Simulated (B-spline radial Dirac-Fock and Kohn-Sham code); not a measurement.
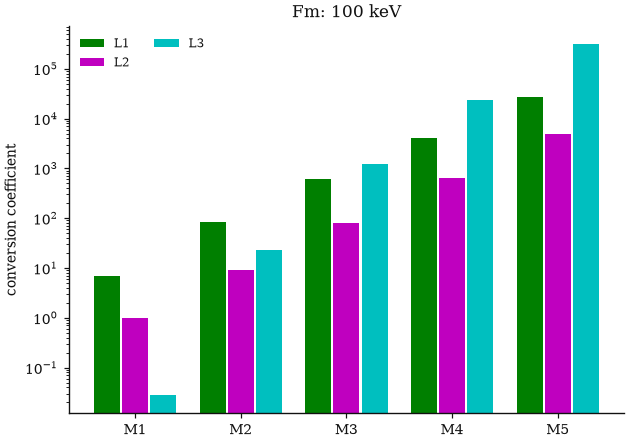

Internal conversion coefficients by shell for magnetic multipoles at a transition energy of 100 keV (K and L shells). It refers to fermium (Z = 100). Method: a Dirac–Hartree–Slater potential of the neutral atom, no hole, surface-current nucleus (computed with a radial B-spline solver).

What are the L1 : L2 : L3 ratios for M4?

0.178 : 0.0273 : 1.

Which of the shells shown converts most for M4?

L3, with α = 23300 out of 28100 for those shown.

How does the sum of the shells shown change with multipole order?

From 8.02 for M1 to 349000 for M5.
